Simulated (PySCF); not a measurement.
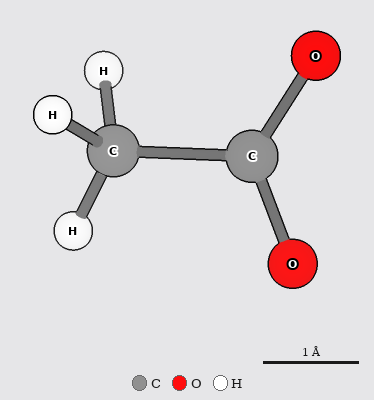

Starting structure of C2H3O2 (charge −1). Style: ball-and-stick. Shown at a tilt.

The start comes from GFN2-xTB. Its atoms were then displaced at random by about 0.03 Å.

Method: PBE0-D3(BJ)/def2-SVP geometry optimisation, gas phase (PySCF 2.14.0, density-fitted response routines).

```xyz
7

C    -0.6067   -0.1644    0.0032
C     0.8882    0.0959   -0.0186
O     1.5201   -0.9357   -0.0774
O     1.3907    1.2936    0.0182
H    -1.0722    0.2072    0.9247
H    -0.9350   -1.1179   -0.1901
H    -1.0866    0.5292   -0.7827
```

Q: What does the optimiser find from here?

A: The atom that moves furthest after the best rigid fit is O4 (0.10 Å). Largest moves by element: O 0.10 Å, C 0.07 Å, H 0.05 Å. Among the contacts that change: C1–H6 1.027 → 1.102 Å, C2–O4 1.299 → 1.247 Å, C1–C2 1.518 → 1.569 Å, C1–H7 1.153 → 1.104 Å. Among the angles between lasting bonds that change: C1–C2–O4 122.6° → 114.3°, C2–C1–H6 118.1° → 112.1°, H5–C1–H7 101.1° → 106.3°. Over 9 geometry steps the energy falls by 0.447 eV. The run took 12 s on 1 thread of Arm Neoverse V1, with other jobs on the host.

History of the run:

```csv
step,"E − E(0), eV"
0,0.0000
1,-0.2922
2,-0.3558
3,-0.4446
4,-0.4453
5,-0.4465
6,-0.4467
7,-0.4467
8,-0.4469
9,-0.4471
```

The structure at the end:

```xyz
7

C    -0.6382   -0.1010   -0.0209
C     0.9200    0.0792   -0.0253
O     1.5881   -0.9700   -0.0915
O     1.3005    1.2639    0.0501
H    -1.0466    0.2492    0.9439
H    -0.9342   -1.1508   -0.1797
H    -1.0911    0.5374   -0.7994
```

The end point in the same view:

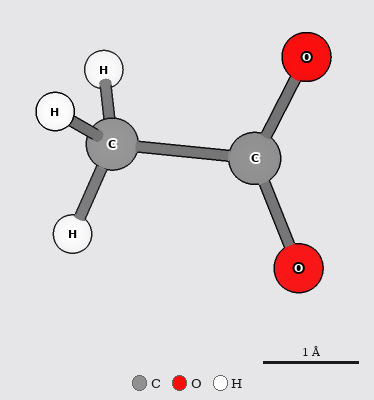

Limits of the set-up: the basis has no diffuse functions, which an anion needs.
